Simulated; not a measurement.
**Phonon calculation of LuNi2Si2**

System: LuNi2Si2 (5 atoms in the cell).
Method: DFT PBEsol, scalar-relativistic, plane waves, PAW.

It belongs to a series of runs on one base structure; here: phonons by finite displacements.

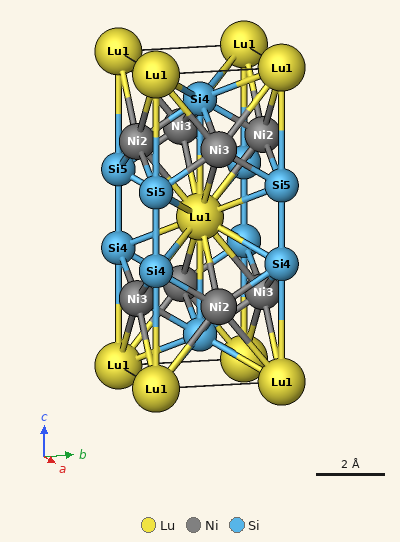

The structure as given in the input (ball-and-stick view of the cell 2 times as large as that of the calculation, set on its symmetry axes, seen slightly off an axis; atoms are numbered from 1 in the order of the input).

Input file:
```yaml
crystal:
  lattice:
    - [-1.9327474957, 1.9327474957, 4.7109668358]
    - [1.9327474957, -1.9327474957, 4.7109668358]
    - [1.9327474957, 1.9327474957, -4.7109668358]
  atoms:
    - { symbol: Lu, position: [0.0, 0.0, 0.0] }
    - { symbol: Ni, position: [0.75, 0.25, 0.5], spin: 0.05 }
    - { symbol: Ni, position: [0.25, 0.75, 0.5], spin: 0.05 }
    - { symbol: Si, position: [0.3750582166, 0.3750582166, 0.0] }
    - { symbol: Si, position: [0.6249417834, 0.6249417834, 0.0] }
basis:
  ecutwfc: 420
  ecutrho_ratio: 4
kpoints:
  mp_grid: { grid: [12, 12, 12] }
hamiltonian:
  xc: pbesol
scf:
  occupations: { method: gaussian, width: 0.15 }
  lower_state_search: "off"
output: {}
magnetization:
  spin_polarized: true
phonons:
  method: fd
  supercell: [2, 2, 2]
  qpath:
    path:
      - [[0.0, 0.0, 0.0], [0.0, 0.0, 0.5], [0.25, 0.25, 0.25], [0.0, 0.5, 0.0], [0.0, 0.0, 0.0], [0.5, 0.5, -0.5], [0.29207946, 0.70792054, -0.29207946]]
      - [[-0.29207946, 0.29207946, 0.29207946], [0.0, 0.0, 0.0]]
      - [[0.0, 0.0, 0.5], [-0.08415892, 0.08415892, 0.5]]
      - [[0.5, 0.5, -0.08415892], [0.5, 0.5, -0.5]]
    npoints: 6
  temperatures: { t_min: 0, t_max: 1000, t_step: 100 }
checkpoint:
  read: start.run
  write: ck
  compress: false
  write_wavefunctions: false
  write_every: 100000
```

Command:
```bash
dft run input.yaml --threads 4 --pin off --max-ram 8192MiB --backend cpu --events-out ev --progress --plain --runs-dir out
```

What the program printed:
```
Warning: phonons: the dynamical matrix that this run interpolates holds no multipole term above the dipole-dipole one, and a site of this crystal is no centre of inversion, so its interpolated transverse optical and acoustic branches and sound speeds can stay off near Gamma, and the density of states and the thermodynamics with them. What a run solves at a wave vector of phonons.qpoints, Gamma apart, where the deck admits one, is free of this, and under fd what a larger phonons.supercell samples
Warning: checkpoint.read: basis.fft_grid_basis: the saved state records [[1, 0, 1], [0, 1, 1], [0, 0, 1]]; without it this run's FFT boxes would lie on [[1, 0, 0], [0, 1, 0], [0, 0, 1]]; this run lays them on the saved basis, on which the saved density and orbitals are stored
Engine: dft, aarch64-unknown-linux-gnu
Pseudopotentials: kind: paw
Pseudopotential: Lu, paw, valence charge 25, recommended cutoff 420 eV (normal), Lu.paw
Pseudopotential: Ni, paw, valence charge 18, recommended cutoff 420 eV (normal), Ni.paw
Pseudopotential: Si, paw, valence charge 4, recommended cutoff 420 eV (normal), Si.paw
Functional definition: PBEsol
  exchange = pbesol_x
  correlation = pbesol_c
Error: memory limit exceeded: the `cold-start seed` phase of `displaced supercell` needs 8.16 GiB against the run's memory maximum of 8.00 GiB; largest carriers: wavefunctions 7.49 GiB, unmodelled-tail allowance 0.36 GiB, ion tables 0.15 GiB, trial-orbital tables 0.06 GiB, plane-wave basis 0.06 GiB; this run sums exchange and correlation above basis.xc_grid: 1 (its plan line states the level, which a resume's fixed deck keeps): xc box scratch, where this phase holds it, is freed by typing basis.xc_grid: 1 where that is served, the dense box, on which forces and the stress change with where the atoms sit on the grid; above 1 it holds sets of fields, each of the dense FFT grid's size, one where xc_sum_sets_ram_shed is told, and more where that grid is small for the threads, which a lower --threads can ease, or where more sets divide its points along the first axis more evenly among the threads; basis.xc_grid: 2 can take less where it holds more than four sets; beside a kernel that the sum folds it holds no such fields, which stand under nonlocal-correlation fold; on files that bring a core charge a lower level frees more under converged xc re-evaluation or converged xc re-evaluation excess, where this phase holds it, and far more under ion tables or, behind the SCF, source scf tables, which hold that charge on the exchange–correlation grid, the cube of the level in points for each point of the dense grid (where the key is left out runs that use forces, runs that use the stress, dielectric runs by a finite field, finite-displacement phonons, runs of phonons.displacement_patterns under a GGA or a meta-GGA, phonons by method: dfpt, dielectric runs by the response, runs on support functions, runs on PAW files under a meta-GGA or a hybrid on one, runs at kind: all_electron or under a hybrid on a GGA, runs under a text's formulas of a gradient, and runs on PAW files that evaluate rPW86 or Becke's exchange or LYP's correlation can take a finer level, which can go by the root key accuracy; a number is taken as typed; a frozen pass over a finer state takes that state's level too); a lower level also moves a phonon response's frequencies, a U that a linear-response series measures and a field's Born charges, by the response (dielectric, § Limitations, in the input reference) or by a finite field; with basis.ecutrho_ratio left out a phonons.method: dfpt run under a GGA can take a denser grid at level 1, and more memory; under checkpoint.post_process_only, output.atomic_orbital_hamiltonian's pass stands at its saved state's level: that level is lowered only in the run that saves the state, and a lower --threads takes less chiefly on a dense grid that is small for the threads; a later phase of this entry needs more than this one; wavefunction blocks cannot be spilled: a `phonons` calculation is not among those that spill (`scf`, `evaluate`, and `md` and `relax` at a fixed cell)
with nothing else changed it takes a maximum of at least 8.17 GiB, with nothing to spare, and 8.99 GiB leaves up to a tenth: --max-ram 8.99GiB where that set the maximum, else more of the term that did, and with no share typed, where 8.99 GiB is over 0.88 of the host's memory or its container's limit, a share of 0.88 or more that holds the maximum too (--max-ram-frac F), where one does; The budget is ten elevenths of this run's memory maximum, which was set by `override`, `--max-ram`. Only more of that lifts it, as far as the next of its terms, where there is one: `probe`, the memory found free on the host or within its container's limit (plus what this process already holds); `hard-limit-fraction`, `--max-ram-frac`'s share of the host's memory or its container's limit, at most the whole. Or run on fewer --threads (every phase holds memory for each worker), or reduce the deck (k-points, bands, cutoff, basis.xc_grid; a resume cannot: its deck is fixed); --dry-run prints the memory plan (there is none under scf.eigensolver.kind: dense, nor of a phonons: deck that is refused for the q-mesh of its integrals; under relax.cell it leaves out what runs after the relaxation; the manual's page Python interface lists what else it leaves out, under The engine at run.memory_plan())
```

What the run reported:

```json
{"quantity": "outcome", "value": "refused by the program"}
{"quantity": "space group (tolerance 0.01 Å)", "value": "I4/mmm (139)"}
{"quantity": "hardware", "value": "4 threads of Arm Neoverse V1, 24 GiB of memory available, shared host"}
```

Diagnosis:

The program refused the input: “memory limit exceeded: the `cold-start seed` phase of `displaced supercell` needs 8.16 GiB against the run's memory maximum of 8.00 GiB; largest carriers: wavefunctions 7.49 GiB, unmodelled-tail allowance 0.36 GiB, ion tables 0.15 GiB, trial-orbital tables 0.06 GiB, plane-wave basis 0.06 GiB …”

Timing: the PBEsol phonon run behind this lasted 28 s of wall time on 4 threads of Arm Neoverse V1. The machine was shared with other jobs. The program was a development build.
